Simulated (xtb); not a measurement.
# Geometry relaxation, with input and output: BCl$_{3}$ (charge −1) (part 1 of 3)

BCl$_{3}$, charge −1, multiplicity 2, computed with GFN2-xTB, GBSA solvent cs2 (xtb 6.7.1 later snapshot).

The geometry is that of the parent species in another charge or spin state. The geometry comes from this level: GFN2-xTB.

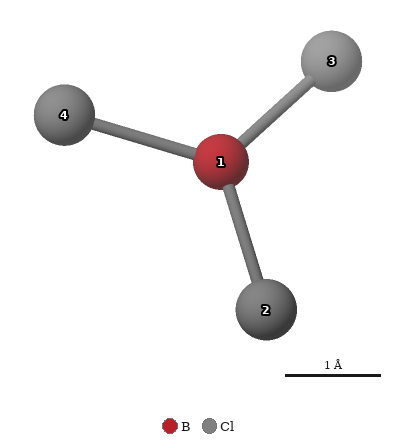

*The structure as given in the input (ball-and-stick view, seen at a tilt; atoms are numbered from 1 in the order of the input).*

## Input file (coord)
```
$coord angs
     0.0005300     0.0004000     0.0040300  B
     1.7221600    -0.0275000     0.0118700  Cl
    -0.8372500     1.5056100    -0.0185400  Cl
    -0.8854400    -1.4785100     0.0026400  Cl
$end
```

Launched with:
```bash
xtb coord --wbo --ohess normal -c -1 -u 1 --gbsa cs2 --gfn2 > out.txt
```

## The program's output
```
* xtb version 6.7.1
   ID    Z sym.   atoms
    1    5 B      1
    2   17 Cl     2-4

           -------------------------------------------------
          |                Calculation Setup                |
           -------------------------------------------------

          program call               : xtb coord --wbo --ohess normal -c -1 -u 1 --gbsa cs2 --gfn2
          coordinate file            : coord
          omp threads                :                     1

           -------------------------------------------------
          |                 G F N 2 - x T B                 |
           -------------------------------------------------

      * Hamiltonian:
        H0-scaling (s, p, d)           1.850000    2.230000    2.230000
        zeta-weighting                 0.500000
      * Dispersion:
        s8                             2.700000
        a1                             0.520000
        a2                             5.000000
        s9                             5.000000
      * Repulsion:
        kExp                           1.500000    1.000000
        rExp                           1.000000
      * Coulomb:
        alpha                          2.000000
        third order                    shell-resolved
        anisotropic                    true
        a3                             3.000000
        a5                             4.000000
        cn-shift                       1.200000
        cn-exp                         4.000000
        max-rad                        5.000000

      * Solvation model:               GBSA
        Solvent                        cs2
        Parameter file                 internal GFN2-xTB/GBSA
        Dielectric constant                2.6400E+00
        Reference state                gsolv [1 M gas/solution]
        Free energy shift                  4.4792E-03 Eh       2.8107E+00 kcal/mol
        Temperature                        2.9815E+02 K
        Density                            1.2600E+00 kg/L
        Solvent mass                       7.6140E+01 g/mol
        Interaction kernel             Still
        Born radius scaling (c1)           1.4064E+00
        Born radii integrator          GBOBC
        Born offset                        1.6537E-03 a0       3.1251E-03 AA
        H-bond correction              false
        Ion screening                  false
        Surface tension                    1.0000E-05 Eh       1.5569E+01 dyn/cm
        Grid points                               230 per atom

          ...................................................
          :                      SETUP                      :
          :.................................................:
          :  # basis functions                  34          :
          :  # atomic orbitals                  31          :
          :  # shells                           11          :
          :  # electrons                        25          :
          :  max. iterations                   250          :
          :  Hamiltonian                  GFN2-xTB          :
          :  restarted?                      false          :
          :  GBSA solvation                   true          :
          :  PC potential                    false          :
          :  electronic temp.          300.0000000     K    :
          :  accuracy                    1.0000000          :
          :  -> integral cutoff          0.2500000E+02      :
          :  -> integral neglect         0.1000000E-07      :
          :  -> SCF convergence          0.1000000E-05 Eh   :
          :  -> wf. convergence          0.1000000E-03 e    :
          :  Broyden damping             0.4000000          :
          :  net charge                         -1          :
          :  unpaired electrons                  1          :
          ...................................................

 iter      E             dE          RMSdq      gap      omega  full diag
   1    -14.9301215 -0.149301E+02  0.117E+01    1.75       0.0  T
   2    -15.1941981 -0.264077E+00  0.776E+00    4.90       1.0  T
   3    -15.2006507 -0.645266E-02  0.389E+00    3.92       1.0  T
   4    -15.2011429 -0.492140E-03  0.156E+00    3.65       1.0  T
   5    -15.2043039 -0.316109E-02  0.127E+00    3.62       1.0  T
   6    -15.2054067 -0.110278E-02  0.764E-01    3.37       1.0  T
   7    -15.2082002 -0.279349E-02  0.169E-01    3.49       1.0  T
   8    -15.2081854  0.148326E-04  0.821E-02    3.50       1.0  T
   9    -15.2082066 -0.212161E-04  0.152E-02    3.48       3.3  T
  10    -15.2082067 -0.112213E-06  0.113E-02    3.48       4.4  T
  11    -15.2082073 -0.551547E-06  0.955E-04    3.48      52.3  T
  12    -15.2082073  0.527422E-08  0.153E-03    3.48      32.7  T
  13    -15.2082073 -0.576641E-08  0.819E-04    3.48      61.1  T

   *** convergence criteria satisfied after 13 iterations ***

         #    Occupation            Energy/Eh            Energy/eV
      -------------------------------------------------------------
         1        2.0000           -0.9888426             -26.9078
       ...           ...                  ...                  ...
         7        2.0000           -0.3932462             -10.7008
         8        2.0000           -0.3637633              -9.8985
         9        2.0000           -0.3637466              -9.8980
        10        2.0000           -0.3580913              -9.7442
        11        2.0000           -0.3580682              -9.7435
        12        2.0000           -0.3542746              -9.6403
        13        1.0000           -0.1299039              -3.5349 (HOMO)
        14                         -0.0019851              -0.0540 (LUMO)
        15                          0.0501560               1.3648
        16                          0.0502821               1.3682
        17                          0.0988812               2.6907
        18                          0.0988851               2.6908
       ...                                ...                  ...
        31                          0.5012274              13.6391
      -------------------------------------------------------------
                  HL-Gap            0.1279189 Eh            3.4808 eV
             Fermi-level           -0.1540169 Eh           -4.1910 eV

 SCC (total)                   0 d,  0 h,  0 min,  0.004 sec
 SCC setup                      ...        0 min,  0.000 sec (  2.694%)
 Dispersion                     ...        0 min,  0.000 sec (  0.552%)
 classical contributions        ...        0 min,  0.000 sec (  0.088%)
 integral evaluation            ...        0 min,  0.001 sec ( 14.582%)
 iterations                     ...        0 min,  0.002 sec ( 59.868%)
 molecular gradient             ...        0 min,  0.001 sec ( 20.104%)
 printout                       ...        0 min,  0.000 sec (  1.861%)

         :::::::::::::::::::::::::::::::::::::::::::::::::::::
         ::                     SUMMARY                     ::
         :::::::::::::::::::::::::::::::::::::::::::::::::::::
         :: total energy             -15.188014840516 Eh    ::
         :: w/o Gsasa/hb/shift       -15.181208345092 Eh    ::
         :: gradient norm              0.071075249010 Eh/a0 ::
         :: HOMO-LUMO gap              3.480849369750 eV    ::
         ::.................................................::
         :: SCC energy               -15.208206900111 Eh    ::
         :: -> isotropic ES            0.161940978718 Eh    ::
         :: -> anisotropic ES         -0.013855754914 Eh    ::
         :: -> anisotropic XC         -0.014708026871 Eh    ::
         :: -> dispersion             -0.003535425698 Eh    ::
         :: -> Gsolv                  -0.059226403698 Eh    ::
         ::    -> Gelec               -0.052419908274 Eh    ::
         ::    -> Gsasa               -0.011285666839 Eh    ::
         ::    -> Ghb                  0.000000000000 Eh    ::
         ::    -> Gshift               0.004479171415 Eh    ::
         :: repulsion energy           0.020192059595 Eh    ::
         :: add. restraining           0.000000000000 Eh    ::
         :: total charge              -1.000000000000 e     ::
         :::::::::::::::::::::::::::::::::::::::::::::::::::::

      -----------------------------------------------------------
     |                   =====================                   |
     |                        A N C O P T                        |
     |                   =====================                   |
     |               Approximate Normal Coordinate               |
     |                Rational Function Optimizer                |
      -----------------------------------------------------------

          ...................................................
          :                      SETUP                      :
          :.................................................:
          :   optimization level            normal          :
          :   max. optcycles                   200          :
          :   ANC micro-cycles                  20          :
          :   degrees of freedom                 6          :
          :.................................................:
          :   RF solver                   davidson          :
          :   write xtbopt.log                true          :
          :   linear?                        false          :
          :   energy convergence         0.5000000E-05 Eh   :
          :   grad. convergence          0.1000000E-02 Eh/α :
          :   maximum RF displ.          1.0000000          :
          :   Hlow (freq-cutoff)         0.1000000E-01      :
          :   Hmax (freq-cutoff)         5.0000000          :
          :   S6 in model hess.         20.0000000          :
          ...................................................

generating ANC from exact Hessian ...
Using Lindh-Hessian (1995)
 Shifting diagonal of input Hessian by    9.9312495613352817E-003
 Lowest  eigenvalues of input Hessian
    0.000000    0.000000    0.000000    0.000000    0.000000    0.000000
    0.010000    0.103015    0.103561    0.525588    1.376539    1.382138
 Highest eigenvalues
    0.010000    0.103015    0.103561    0.525588    1.376539    1.382138

........................................................................
.............................. CYCLE    1 ..............................
........................................................................

 iter      E             dE          RMSdq      gap      omega  full diag
   1    -15.2082073 -0.152082E+02  0.178E-04    3.48       0.0  T
   2    -15.2082073 -0.124444E-09  0.567E-05    3.48     881.4  T
   3    -15.2082073 -0.130882E-10  0.257E-05    3.48    1945.7  T
     SCC iter.                  ...        0 min,  0.001 sec
     gradient                   ...        0 min,  0.001 sec
 * total energy  :   -15.1880148 Eh     change       -0.3081052E-08 Eh
   gradient norm :     0.0710721 Eh/α   predicted     0.0000000E+00 (-100.00%)
   displ. norm   :     0.1464281 α      lambda       -0.9510437E-02
   maximum displ.:     0.1327904 α      in ANC's #4, #1, #5, ...

........................................................................
.............................. CYCLE    2 ..............................
........................................................................

 iter      E             dE          RMSdq      gap      omega  full diag
   1    -15.2097086 -0.152097E+02  0.648E-01    3.27       0.0  T
   2    -15.2099652 -0.256555E-03  0.444E-01    3.24       1.0  T
   3    -15.2099899 -0.246832E-04  0.224E-01    3.29       1.0  T
   4    -15.2100274 -0.375233E-04  0.791E-02    3.29       1.0  T
   5    -15.2100304 -0.298118E-05  0.175E-02    3.29       2.8  T
   6    -15.2100305 -0.148522E-06  0.414E-03    3.29      12.1  T
   7    -15.2100305 -0.965590E-08  0.212E-03    3.29      23.6  T
   8    -15.2100305 -0.290437E-08  0.725E-04    3.29      68.9  T
   9    -15.2100305 -0.371632E-09  0.940E-05    3.29     531.7  T
     SCC iter.                  ...        0 min,  0.001 sec
     gradient                   ...        0 min,  0.001 sec
 * total energy  :   -15.1955697 Eh     change       -0.7554894E-02 Eh
   gradient norm :     0.0394704 Eh/α   predicted    -0.4857178E-02 ( -35.71%)
   displ. norm   :     0.8285859 α      lambda       -0.2226151E-01
   maximum displ.:     0.7500451 α      in ANC's #1, #4, #5, ...

........................................................................
.............................. CYCLE    3 ..............................
........................................................................
```

Time and hardware: the xtb run behind this (4 atoms in its input) took 0.1 s of wall time on one thread of Arm Neoverse V2. The host was shared with other jobs.
